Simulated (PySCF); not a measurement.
**CS (carbon monosulfide): levels of theory compared**

We compute a comparison of 5 runs (HF/def2-SVP, PBE0/def2-SVP, B3LYP/6-31G*, BLYP/aug-cc-pVDZ, MP2/pcseg-2) of CS (carbon monosulfide). The job is set up through a Python script.

Program for the calculation: PySCF 2.14.0.

**1. Starting point**

CS: 2 atoms, total charge 0, spin state singlet. As SMILES, `[C-]#[S+]`. The bond length is the measured one.

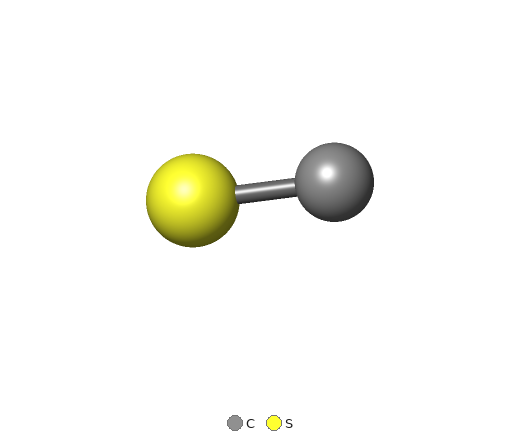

The structure, seen from a chosen angle (carbon grey, sulfur yellow).

**2. Energy and gradient at HF/def2-SVP (run 1)**

Contents of input.py:

```python
# carbon monosulfide
from pyscf import gto

mol = gto.M(
    atom='C 0.000000 0.000000 0.000000; S 0.000000 0.000000 1.534941',
    spin=0,
    charge=0,
    max_memory=1860,
    verbose=4,
    basis='def2-svp',
)

mf = mol.RHF()
mf.conv_tol = 1e-10
mf.kernel()
if not mf.converged:
    mf = mf.newton().run(mf.mo_coeff, mf.mo_occ)

etot = mf.e_tot
print('Final energy', etot)
grad = mf.nuc_grad_method().kernel()
mf.analyze()
```

On the command line:

```console
$ OMP_NUM_THREADS=1 python input.py
```

Standard output:

```text
PySCF version 2.14.0

[INPUT] num. atoms = 2
[INPUT] num. electrons = 22
[INPUT] charge = 0
[INPUT] spin (= nelec alpha-beta = 2S) = 0
[INPUT] symmetry False subgroup None
[INPUT] Mole.unit = angstrom
[INPUT] Symbol           X                Y                Z      unit          X                Y                Z       unit  Magmom
[INPUT]  1 C      0.000000000000   0.000000000000   0.000000000000 AA    0.000000000000   0.000000000000   0.000000000000 Bohr   0.0
[INPUT]  2 S      0.000000000000   0.000000000000   1.534941000000 AA    0.000000000000   0.000000000000   2.900618107366 Bohr   0.0

nuclear repulsion = 33.0963940948349
number of shells = 14
number of NR pGTOs = 60
number of NR cGTOs = 32
basis = def2-svp
ecp = {}

[... 38 lines left out ...]
Final energy -435.1639322491184
[... 12 lines left out ...]
Two-electron Energy =                  197.071726629279681
[... 5 lines left out ...]
MO #2   energy= -11.3554456040677  occ= 2
[... 3 lines left out ...]
MO #6   energy= -6.69255153759033  occ= 2
[... 3 lines left out ...]
MO #10  energy= -0.464349896564329 occ= 2
[... 3 lines left out ...]
MO #14  energy= 0.327797893717261  occ= 0
[... 3 lines left out ...]
MO #18  energy= 0.695013511418473  occ= 0
[... 3 lines left out ...]
MO #22  energy= 0.872916863777869  occ= 0
[... 3 lines left out ...]
MO #26  energy= 1.06878122731425   occ= 0
[... 3 lines left out ...]
MO #30  energy= 2.19800530444728   occ= 0
MO #31  energy= 2.19800530444728   occ= 0
MO #32  energy= 2.60267419354966   occ= 0
 ** Mulliken pop on meta-lowdin orthogonal AOs  **
 ** Mulliken pop  **
pop of  0 C 1s            1.99998
pop of  0 C 2s            1.65012
pop of  0 C 3s            0.02399
pop of  0 C 2px           0.54942
pop of  0 C 2py           0.54942
pop of  0 C 2pz           1.34529
pop of  0 C 3px           0.00016
pop of  0 C 3py           0.00016
pop of  0 C 3pz           0.00745
pop of  0 C 3dxy          0.00000
pop of  0 C 3dyz          0.00446
pop of  0 C 3dz^2         0.01089
pop of  0 C 3dxz          0.00446
pop of  0 C 3dx2-y2       0.00000
pop of  1 S 1s            2.00000
pop of  1 S 2s            1.99998
pop of  1 S 3s            1.71413
pop of  1 S 4s            0.01405
pop of  1 S 2px           1.99998
pop of  1 S 2py           1.99998
pop of  1 S 2pz           1.99997
pop of  1 S 3px           1.43678
pop of  1 S 3py           1.43678
pop of  1 S 3pz           1.20950
pop of  1 S 4px           0.00024
pop of  1 S 4py           0.00024
pop of  1 S 4pz           0.01253
pop of  1 S 3dxy          0.00000
pop of  1 S 3dyz          0.00896
pop of  1 S 3dz^2         0.01212
pop of  1 S 3dxz          0.00896
pop of  1 S 3dx2-y2       0.00000
 ** Mulliken atomic charges  **
charge of    0C =     -0.14579
charge of    1S =      0.14579
Dipole moment(X, Y, Z, Debye): -0.00000, -0.00000,  1.49328
```

It took 1.9 s on 1 thread of Intel Xeon at 2.70GHz, shared host; peak memory 0.12 GiB.

**3. Energy and forces at PBE0/def2-SVP (run 2)**

Contents of input.xyz:

```xyz
2

C      0.000000     0.000000     0.000000
S      0.000000     0.000000     1.534941
```

Contents of run.py:

```python
from pyscf import gto, dft

system = gto.M(
    atom='input.xyz',
    basis='def2-svp',
    max_memory=1860,
    spin=0,
    verbose=4,
)

mf = dft.RKS(system, xc='pbe0')
mf.grids.level = 5
mf.conv_tol = 1e-10
mf.kernel()
if not mf.converged:
    mf = mf.newton().run(mf.mo_coeff, mf.mo_occ)

etot = mf.e_tot
print('Final energy', etot)
grad = mf.nuc_grad_method().kernel()
mf.analyze()
```

On the command line:

```console
$ OMP_NUM_THREADS=1 python run.py
```

Standard output:

```text
PySCF version 2.14.0

[INPUT] num. atoms = 2
[INPUT] num. electrons = 22
[INPUT] charge = 0
[INPUT] spin (= nelec alpha-beta = 2S) = 0
[INPUT] symmetry False subgroup None
[INPUT] Mole.unit = angstrom
[INPUT] Symbol           X                Y                Z      unit          X                Y                Z       unit  Magmom
[INPUT]  1 C      0.000000000000   0.000000000000   0.000000000000 AA    0.000000000000   0.000000000000   0.000000000000 Bohr   0.0
[INPUT]  2 S      0.000000000000   0.000000000000   1.534941000000 AA    0.000000000000   0.000000000000   2.900618107366 Bohr   0.0

nuclear repulsion = 33.0963940948349
number of shells = 14
number of NR pGTOs = 60
number of NR cGTOs = 32
basis = def2-svp
ecp = {}

[... 51 lines left out ...]
Final energy -435.8650327951885
[... 13 lines left out ...]
Two-electron Energy =                  196.660109018529710
[... 5 lines left out ...]
MO #2   energy= -10.3317132721888  occ= 2
[... 3 lines left out ...]
MO #6   energy= -5.99879007292895  occ= 2
[... 3 lines left out ...]
MO #10  energy= -0.371557550410187 occ= 2
[... 3 lines left out ...]
MO #14  energy= 0.157273831557642  occ= 0
[... 3 lines left out ...]
MO #18  energy= 0.507539796884196  occ= 0
[... 3 lines left out ...]
MO #22  energy= 0.631071345693688  occ= 0
[... 3 lines left out ...]
MO #26  energy= 0.833943110679993  occ= 0
[... 3 lines left out ...]
MO #30  energy= 1.90845689605302   occ= 0
MO #31  energy= 1.90845689605302   occ= 0
MO #32  energy= 2.29850876569962   occ= 0
 ** Mulliken pop on meta-lowdin orthogonal AOs  **
 ** Mulliken pop  **
pop of  0 C 1s            1.99992
pop of  0 C 2s            1.69001
pop of  0 C 3s            0.02719
pop of  0 C 2px           0.60395
pop of  0 C 2py           0.60395
pop of  0 C 2pz           1.27664
pop of  0 C 3px           0.00017
pop of  0 C 3py           0.00017
pop of  0 C 3pz           0.00789
pop of  0 C 3dxy          0.00000
pop of  0 C 3dyz          0.00362
pop of  0 C 3dz^2         0.00925
pop of  0 C 3dxz          0.00362
pop of  0 C 3dx2-y2       0.00000
pop of  1 S 1s            2.00000
pop of  1 S 2s            1.99987
pop of  1 S 3s            1.72903
pop of  1 S 4s            0.01448
pop of  1 S 2px           1.99990
pop of  1 S 2py           1.99990
pop of  1 S 2pz           1.99988
pop of  1 S 3px           1.38387
pop of  1 S 3py           1.38387
pop of  1 S 3pz           1.22349
pop of  1 S 4px           0.00151
pop of  1 S 4py           0.00151
pop of  1 S 4pz           0.01311
pop of  1 S 3dxy          0.00000
pop of  1 S 3dyz          0.00698
pop of  1 S 3dz^2         0.00925
pop of  1 S 3dxz          0.00698
pop of  1 S 3dx2-y2       0.00000
 ** Mulliken atomic charges  **
charge of    0C =     -0.22638
charge of    1S =      0.22638
Dipole moment(X, Y, Z, Debye): -0.00000, -0.00000,  1.80021
```

Run time: 5.4 s. Hardware: 1 thread of Intel Xeon at 2.70GHz, shared host; peak memory 0.37 GiB.

Runs 3 to 4 aren't shown in full; the table further down has their settings and results.

**4. Energy and forces at MP2/pcseg-2 (run 5)**

Contents of job.py:

```python
import pyscf.grad
from pyscf import gto, mp

mol = gto.M(
    atom='''
C      0.000000     0.000000     0.000000
S      0.000000     0.000000     1.534941
''',
    basis='pcseg-2',
    verbose=4,
    max_memory=1860,
    spin=0,
)

mf = mol.RHF()
mf.conv_tol = 1e-10
mf.kernel()
if not mf.converged:
    mf = mf.newton().run(mf.mo_coeff, mf.mo_occ)

pt = mp.MP2(mf, frozen=6).run()
etot = pt.e_tot
print(f'total energy: {etot:.8f} hartree')
grad = pt.Gradients().kernel()
mf.analyze()
```

On the command line:

```console
$ OMP_NUM_THREADS=1 python job.py
```

Standard output:

```text
PySCF version 2.14.0

[INPUT] num. atoms = 2
[INPUT] num. electrons = 22
[INPUT] charge = 0
[INPUT] spin (= nelec alpha-beta = 2S) = 0
[INPUT] symmetry False subgroup None
[INPUT] Mole.unit = angstrom
[INPUT] Symbol           X                Y                Z      unit          X                Y                Z       unit  Magmom
[INPUT]  1 C      0.000000000000   0.000000000000   0.000000000000 AA    0.000000000000   0.000000000000   0.000000000000 Bohr   0.0
[INPUT]  2 S      0.000000000000   0.000000000000   1.534941000000 AA    0.000000000000   0.000000000000   2.900618107366 Bohr   0.0

nuclear repulsion = 33.0963940948349
number of shells = 8
number of NR pGTOs = 111
number of NR cGTOs = 64
basis = pcseg-2
ecp = {}

[... 48 lines left out ...]
total energy: -435.63756350 hartree
[... 14 lines left out ...]
MO #1   energy= -91.9487232036518  occ= 2
[... 6 lines left out ...]
MO #8   energy= -0.692247258332774 occ= 2
[... 6 lines left out ...]
MO #15  energy= 0.22842281559651   occ= 0
[... 6 lines left out ...]
MO #22  energy= 0.712723533335353  occ= 0
[... 6 lines left out ...]
MO #29  energy= 1.17908045558692   occ= 0
[... 6 lines left out ...]
MO #36  energy= 2.08541627499993   occ= 0
[... 6 lines left out ...]
MO #43  energy= 2.23045236149415   occ= 0
[... 6 lines left out ...]
MO #50  energy= 3.66152196761536   occ= 0
[... 6 lines left out ...]
MO #57  energy= 4.33508931306012   occ= 0
[... 6 lines left out ...]
MO #64  energy= 26.8525014188217   occ= 0
[... 30 lines left out ...]
pop of  0 C 4f+2          0.00000
pop of  0 C 4f+3          0.00000
pop of  1 S 1s            2.00000
pop of  1 S 2s            1.99991
pop of  1 S 3s            1.71783
pop of  1 S 4s            0.01178
pop of  1 S 5s            0.00018
pop of  1 S 2px           1.99998
pop of  1 S 2py           1.99998
pop of  1 S 2pz           1.99998
pop of  1 S 3px           1.44181
pop of  1 S 3py           1.44181
pop of  1 S 3pz           1.18254
pop of  1 S 4px           0.00052
pop of  1 S 4py           0.00052
pop of  1 S 4pz           0.01214
pop of  1 S 5px           0.00006
pop of  1 S 5py           0.00006
pop of  1 S 5pz           0.00095
pop of  1 S 3dxy          0.00000
pop of  1 S 3dyz          0.00820
pop of  1 S 3dz^2         0.01176
pop of  1 S 3dxz          0.00820
pop of  1 S 3dx2-y2       0.00000
pop of  1 S 4dxy          0.00000
pop of  1 S 4dyz          0.00081
pop of  1 S 4dz^2         0.00222
pop of  1 S 4dxz          0.00081
pop of  1 S 4dx2-y2       0.00000
pop of  1 S 4f-3          0.00000
pop of  1 S 4f-2          0.00000
pop of  1 S 4f-1          0.00052
pop of  1 S 4f+0          0.00133
pop of  1 S 4f+1          0.00052
pop of  1 S 4f+2          0.00000
pop of  1 S 4f+3          0.00000
 ** Mulliken atomic charges  **
charge of    0C =     -0.15559
charge of    1S =      0.15559
Dipole moment(X, Y, Z, Debye):  0.00000,  0.00000,  1.50308
```

Wall time 8.7 s (1 thread of Intel Xeon at 2.70GHz, shared host); peak memory 0.38 GiB.

**5. The series**

```
run                               level  integration grid  Cartesian functions  energy (Eh)  dipole moment (D) of the reference  HOMO energy (eV)  LUMO energy (eV)  wall time
  1                         HF/def2-SVP                 –                   no  -435.163932                                1.49            -12.64              1.85      1.9 s
  2                       PBE0/def2-SVP                 5                   no  -435.865033                                1.80             -8.81             -2.17      5.4 s
  3  B3LYP/6-31G* (Cartesian functions)                 5                  yes  -436.209140                                1.57             -8.40             -2.19      4.8 s
  4                    BLYP/aug-cc-pVDZ                 5                   no  -436.218588                                1.94             -7.33             -3.21        9 s
  5                         MP2/pcseg-2                 –                   no  -435.637563                                1.50            -12.61              1.51      8.7 s
```

**6. Results**

| quantity | value |
| --- | --- |
| run 5: total energy | -435.63756 Eh |
| run 5: dipole moment (Hartree–Fock density) | 1.50 D |
| run 5: HOMO energy (Hartree–Fock orbitals) | -12.61 eV |
| run 5: LUMO energy (Hartree–Fock orbitals) | 1.51 eV |
| run 5: HOMO–LUMO gap (Hartree–Fock orbitals) | 14.12 eV |
| run 5: correlation energy (6 core orbitals frozen) | -292.6 mEh |
| run 5: largest force on an atom | 0.025 eV/Å |

Over runs 1, 2, 3, 4 the dipole moment (its size) runs from 1.49 D (HF/def2-SVP) to 1.94 D (BLYP/aug-cc-pVDZ). The two ends differ in method and basis. Over runs 1, 2, 3, 4 the HOMO–LUMO gap runs from 4.12 eV (BLYP/aug-cc-pVDZ) to 14.49 eV (HF/def2-SVP). Totals of different functionals can't be ranked against each other. All runs together took 30 s, the longest 9 s.
